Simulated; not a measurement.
```xyz
4
charge 0, multiplicity 1
N    -1.1221    0.6007    0.3848
H    -0.5678    1.1176   -0.2866
H    -2.0804    0.6226    0.0585
H    -1.0929    1.1176    1.2551
```

Work out the structure from the coordinates.

The molecule is NH₃. The point group is C3v. Coordination: 1 N trigonal pyramidal.

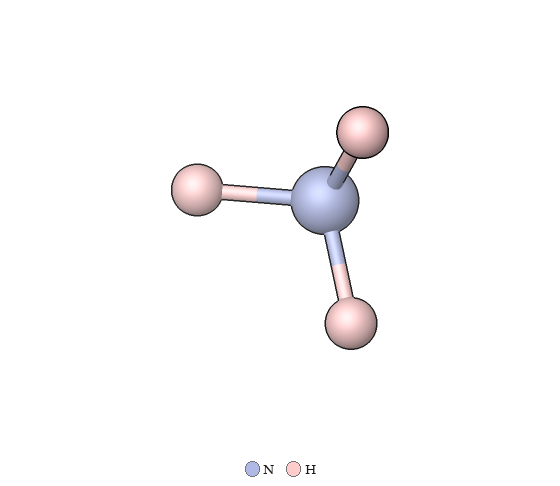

Simulated data, not a measurement (program: the program).
